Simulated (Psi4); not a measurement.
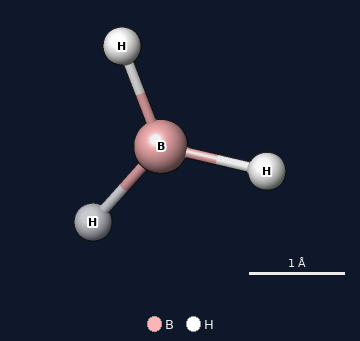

The structure as given in the input (ball-and-stick view, seen at a tilt). Bond lengths as drawn: B–H 1.16 Å.

Run report: BH3, molecular dynamics (part 1 of 2)

BH3, SMILES [H]B([H])[H], computed with wB97X-D/6-31G*, RKS (Psi4 1.11).

The geometry comes from this level: GFN2-xTB (4 decimals).

**Log**
```
gradient() will perform analytic gradient computation.

   => Loading Basis Set <=

    Name: 6-31G*
    Role: ORBITAL
    Keyword: BASIS

   => WB97X-D: Empirical Dispersion <=

    Chai and Head-Gordon Dispersion Correction

        s6 =       1.000000

         ---------------------------------------------------------
                                   SCF
                              RKS Reference
                        1 Threads,   1525 MiB Core
         ---------------------------------------------------------

  ==> Geometry <==

    Molecular point group: c1
    Full point group: C1

    Geometry (in Angstrom), charge = 0, multiplicity = 1:

       Center              X                  Y                   Z               Mass
    ------------   -----------------  -----------------  -----------------  -----------------
         B           -0.013788656812    -0.013651411402    -0.017733909671    11.009305360000
         H            1.217705081849     0.066308081242     0.016456016326     1.007825032230
         H           -0.441689601084     1.145182577932    -0.070933653677     1.007825032230
         H           -0.625390592030    -1.062365015420     0.248199782118     1.007825032230

  Running in c1 symmetry.

  Rotational constants: A =      8.46999  B =      6.35217  C =      3.66189 [cm^-1]
  Rotational constants: A = 253923.77376  B = 190433.21344  C = 109780.81073 [MHz]
  Nuclear repulsion =    7.159026450915728

  Charge       = 0
  Multiplicity = 1
  Electrons    = 8
  Nalpha       = 4
  Nbeta        = 4

  ==> Algorithm <==

  SCF Algorithm Type is DF.
  DIIS enabled.
  MOM disabled.
  Fractional occupation disabled.
  Guess Type is SAD.
  Energy threshold   = 1.00e-08
  Density threshold  = 1.00e-08
  Integral threshold = 1.00e-12

  ==> Primary Basis <==

  Basis Set: 6-31G*
    Blend: 6-31G*
    Number of shells: 12
    Number of basis functions: 21
    Number of Cartesian functions: 21
    Spherical Harmonics?: false
    Max angular momentum: 2

  ==> DFT Potential <==

   => LibXC <=

    Version 7.1.2

   => Composite Functional: WB97X-D <=

    wB97X-D Hyb-GGA Exchange-Correlation Functional

    Deriv               =              1
    GGA                 =           TRUE
    Meta                =          FALSE

    Exchange Hybrid     =           TRUE
    MP2 Hybrid          =          FALSE

   => Exchange-Correlation Functionals <=

    1.0000   wB97X-D range-separated functional

   => Exact (HF) Exchange <=

    0.7780            HF,LR [omega = 0.2000]
    0.2220               HF

   => LibXC Density Thresholds  <==

    XC_HYB_GGA_XC_WB97X_D:  1.00E-14

   => Molecular Quadrature <=

    Radial Scheme          =       TREUTLER
    Pruning Scheme         =           NONE
    Nuclear Scheme         =       TREUTLER

    Blocking Scheme        =         OCTREE
    BS radius alpha        =              1
    Pruning alpha          =              1
    Radial Points          =             75
    Spherical Points       =            302
    Total Points           =          87418
    Total Blocks           =            711
    Max Points             =            256
    Max Functions          =             21
    Weights Tolerance      =       1.00E-15

   => Loading Basis Set <=

    Name: (6-31G* AUX)
    Role: JKFIT
    Keyword: DF_BASIS_SCF

  ==> Integral Setup <==

  DFHelper Memory: AOs need 0.002 GiB; user supplied 1.064 GiB.
  SCF_SUBTYPE=INCORE selected. In-core MEM_DF algorithm will be used.
  Using in-core AOs.

  ==> MemDFJK: Density-Fitted J/K Matrices <==

    J tasked:                   Yes
    K tasked:                   Yes
    wK tasked:                  Yes
    Omega:                2.000E-01
    Memory [MiB]:              1089
    Algorithm:                 Core
    Schwarz Cutoff:           1E-12
    Mask sparsity (%):       0.0000
    Fitting Condition:        1E-10

   => Auxiliary Basis Set <=

  Basis Set: (6-31G* AUX)
    Blend: CC-PVDZ-JKFIT
    Number of shells: 51
    Number of basis functions: 156
    Number of Cartesian functions: 156
    Spherical Harmonics?: false
    Max angular momentum: 3

  Cached 100.0% of DFT collocation blocks in 0.054 [GiB].

  Minimum eigenvalue in the overlap matrix is 2.7809142611E-02.
  Reciprocal condition number of the overlap matrix is 5.6067630701E-03.
    Using symmetric orthogonalization.

  ==> Pre-Iterations <==

  SCF Guess: Superposition of Atomic Densities via on-the-fly atomic UHF (no occupation information).

   -------------------------
    Irrep   Nso     Nmo
   -------------------------
     A         21      21
   -------------------------
    Total      21      21
   -------------------------

  ==> Iterations <==

                           Total Energy        Delta E     RMS |[F,P]|

   @DF-RKS iter SAD:   -25.95096082065024   -2.59510e+01   0.00000e+00
   @DF-RKS iter   1:   -26.58713541136346   -6.36175e-01   3.26494e-03 DIIS/ADIIS
   @DF-RKS iter   2:   -26.59047028389377   -3.33487e-03   1.16811e-03 DIIS/ADIIS
   @DF-RKS iter   3:   -26.59082007370086   -3.49790e-04   1.19686e-04 DIIS/ADIIS
   @DF-RKS iter   4:   -26.59082997354113   -9.89984e-06   2.79134e-05 DIIS
   @DF-RKS iter   5:   -26.59083053759926   -5.64058e-07   2.74429e-06 DIIS
   @DF-RKS iter   6:   -26.59083054346119   -5.86193e-09   3.81900e-07 DIIS
   @DF-RKS iter   7:   -26.59083054363784   -1.76652e-10   1.30427e-07 DIIS
   @DF-RKS iter   8:   -26.59083054366621   -2.83720e-11   3.39854e-08 DIIS
   @DF-RKS iter   9:   -26.59083054366822   -2.00373e-12   4.14786e-09 DIIS
  Energy and wave function converged.

  ==> Post-Iterations <==

   Electrons on quadrature grid:
      Ntotal   =    8.0000000015 ; deviation = 1.478e-09

    Orbital Energies [Eh]
    ---------------------

    Doubly Occupied:

       1A     -6.890546     2A     -0.598619     3A     -0.443574
       4A     -0.411215

    Virtual:

       5A      0.013538     6A      0.219109     7A      0.234888
       8A      0.272902     9A      0.482044    10A      0.483775
      11A      0.543711    12A      0.574823    13A      0.955734
      14A      0.979988    15A      1.035316    16A      1.330021
      17A      1.341854    18A      1.635322    19A      1.719288
      20A      1.857948    21A      3.501257

    Final Occupation by Irrep:
              A
    DOCC [     4 ]
    NA   [     4 ]
    NB   [     4 ]

  @DF-RKS Final Energy:   -26.59083054366822

   => Energetics <=

    Nuclear Repulsion Energy =              7.1590264509157278
    One-Electron Energy =                 -48.5710925791919976
    Two-Electron Energy =                  18.1609376286392177
    DFT Exchange-Correlation Energy =      -3.3392598505742135
    Empirical Dispersion Energy =          -0.0004421934569516
    VV10 Nonlocal Energy =                  0.0000000000000000
    Total Energy =                        -26.5908305436682184

Computation Completed

Properties will be evaluated at   0.000000,   0.000000,   0.000000 [a0]

Properties computed using the SCF density matrix

 Multipole Moments:

 ------------------------------------------------------------------------------------
     Multipole            Electronic (a.u.)      Nuclear  (a.u.)        Total (a.u.)
 ------------------------------------------------------------------------------------

 L = 1.  Multiply by 2.5417464519 to convert [e a0] to [Debye]
 Dipole X            :         -0.1890868            0.1543559           -0.0347310
 Dipole Y            :         -0.1920497            0.1528195           -0.0392302
 Dipole Z            :         -0.2740532            0.1985206           -0.0755325
 Magnitude           :                                                    0.0919261

 ------------------------------------------------------------------------------------

	total time  =          1 seconds =       0.02 minutes

         ------------------------------------------------------------
                                   SCF GRAD
         ------------------------------------------------------------

  ==> Geometry <==

    Molecular point group: c1
    Full point group: C1

    Geometry (in Angstrom), charge = 0, multiplicity = 1:

       Center              X                  Y                   Z               Mass
    ------------   -----------------  -----------------  -----------------  -----------------
         B           -0.013788656812    -0.013651411402    -0.017733909671    11.009305360000
         H            1.217705081849     0.066308081242     0.016456016326     1.007825032230
         H           -0.441689601084     1.145182577932    -0.070933653677     1.007825032230
         H           -0.625390592030    -1.062365015420     0.248199782118     1.007825032230

  Nuclear repulsion =    7.159026450915728

  ==> Basis Set <==

  Basis Set: 6-31G*
    Blend: 6-31G*
    Number of shells: 12
    Number of basis functions: 21
    Number of Cartesian functions: 21
    Spherical Harmonics?: false
    Max angular momentum: 2

  ==> DFJKGrad: Density-Fitted SCF Gradients <==

    Gradient:                    1
    J tasked:                  Yes
    K tasked:                  Yes
    wK tasked:                 Yes
    Omega:               2.000E-01
    Integrals threads:           1
    Memory [MiB]:             1144
    Schwarz Cutoff:          1E-12
    Fitting Condition:       1E-10

   => Auxiliary Basis Set <=

  Basis Set: (6-31G* AUX)
    Blend: CC-PVDZ-JKFIT
    Number of shells: 51
    Number of basis functions: 156
    Number of Cartesian functions: 156
    Spherical Harmonics?: false
    Max angular momentum: 3

  ==> DFT Potential <==

   => LibXC <=

    Version 7.1.2

   => Composite Functional: WB97X-D <=

    wB97X-D Hyb-GGA Exchange-Correlation Functional

    Deriv               =              1
    GGA                 =           TRUE
    Meta                =          FALSE

    Exchange Hybrid     =           TRUE
    MP2 Hybrid          =          FALSE

   => Exchange-Correlation Functionals <=

    1.0000   wB97X-D range-separated functional

   => Exact (HF) Exchange <=

    0.7780            HF,LR [omega = 0.2000]
    0.2220               HF

   => LibXC Density Thresholds  <==

    XC_HYB_GGA_XC_WB97X_D:  1.00E-14

   => Molecular Quadrature <=

    Radial Scheme          =       TREUTLER
    Pruning Scheme         =           NONE
    Nuclear Scheme         =       TREUTLER

    Blocking Scheme        =         OCTREE
    BS radius alpha        =              1
    Pruning alpha          =              1
    Radial Points          =             75
    Spherical Points       =            302
    Total Points           =          87418
    Total Blocks           =            711
    Max Points             =            256
    Max Functions          =             21
    Weights Tolerance      =       1.00E-15

  -Total Gradient:
     Atom            X                  Y                   Z
    ------   -----------------  -----------------  -----------------
       1       -0.014436610190    -0.014184842625    -0.020700417780
       2        0.013551315897     0.012916251497     0.005278539473
       3        0.008530132925     0.020919927556     0.004368029769
       4       -0.007641425229    -0.019658616122     0.010901706983

	total time  =          0 seconds =       0.00 minutes
```

**Standard output**
```
step   0  Epot    -723.740870  Ekin  0.234267  Etot    -723.506603 eV  T   453.1 K
step   1  Epot    -723.740681  Ekin  0.234094  Etot    -723.506587 eV  T   452.8 K
step   2  Epot    -723.740284  Ekin  0.233706  Etot    -723.506578 eV  T   452.0 K
step   3  Epot    -723.739625  Ekin  0.233054  Etot    -723.506571 eV  T   450.7 K
step   4  Epot    -723.738625  Ekin  0.232057  Etot    -723.506568 eV  T   448.8 K
step   5  Epot    -723.737179  Ekin  0.230612  Etot    -723.506568 eV  T   446.0 K
step   6  Epot    -723.735162  Ekin  0.228592  Etot    -723.506570 eV  T   442.1 K
step   7  Epot    -723.732436  Ekin  0.225860  Etot    -723.506576 eV  T   436.8 K
step   8  Epot    -723.728861  Ekin  0.222277  Etot    -723.506584 eV  T   429.9 K
step   9  Epot    -723.724304  Ekin  0.217710  Etot    -723.506594 eV  T   421.1 K
step  10  Epot    -723.718654  Ekin  0.212049  Etot    -723.506605 eV  T   410.1 K
step  11  Epot    -723.711837  Ekin  0.205221  Etot    -723.506616 eV  T   396.9 K
step  12  Epot    -723.703824  Ekin  0.197197  Etot    -723.506626 eV  T   381.4 K
step  13  Epot    -723.694642  Ekin  0.188007  Etot    -723.506635 eV  T   363.6 K
step  14  Epot    -723.684382  Ekin  0.177742  Etot    -723.506640 eV  T   343.8 K
step  15  Epot    -723.673200  Ekin  0.166557  Etot    -723.506643 eV  T   322.1 K
step  16  Epot    -723.661310  Ekin  0.154667  Etot    -723.506643 eV  T   299.1 K
step  17  Epot    -723.648981  Ekin  0.142340  Etot    -723.506641 eV  T   275.3 K
step  18  Epot    -723.636523  Ekin  0.129885  Etot    -723.506638 eV  T   251.2 K
step  19  Epot    -723.624272  Ekin  0.117638  Etot    -723.506634 eV  T   227.5 K
step  20  Epot    -723.612576  Ekin  0.105945  Etot    -723.506631 eV  T   204.9 K
step  21  Epot    -723.601777  Ekin  0.095148  Etot    -723.506629 eV  T   184.0 K
step  22  Epot    -723.592194  Ekin  0.085565  Etot    -723.506629 eV  T   165.5 K
step  23  Epot    -723.584115  Ekin  0.077483  Etot    -723.506631 eV  T   149.9 K
step  24  Epot    -723.577775  Ekin  0.071138  Etot    -723.506637 eV  T   137.6 K
step  25  Epot    -723.573355  Ekin  0.066709  Etot    -723.506646 eV  T   129.0 K
```

**Trajectory as extended XYZ (Å, eV, eV/Å), 26 frames, from step=0 to step=25**
```
4
Properties=species:S:1:pos:R:3:forces:R:3 step=0 energy=-723.74088
B     0.0001    0.0000   -0.0014   -0.0119  -0.0072   0.0193
H     1.1639   -0.0303    0.0153    0.8470  -0.0236   0.0044
H    -0.5553    1.0234   -0.0186   -0.4033   0.7383  -0.0203
H    -0.6086   -0.9931    0.0048   -0.4355  -0.7101  -0.0034
4
Properties=species:S:1:pos:R:3:forces:R:3 step=1 energy=-723.74069
B    -0.0009   -0.0012   -0.0023    0.1218   0.1684   0.0631
H     1.1655   -0.0243    0.0163    0.7828  -0.0546  -0.0129
H    -0.5480    1.0290   -0.0198   -0.4139   0.6691  -0.0379
H    -0.6062   -0.9919    0.0154   -0.4947  -0.7863  -0.0123
```

Run time: the Psi4 run behind this (4 atoms in its input) took 26 s (wall time) on one thread of Intel Xeon 6975P-C (Granite Rapids). The host was shared, so the time is rough.
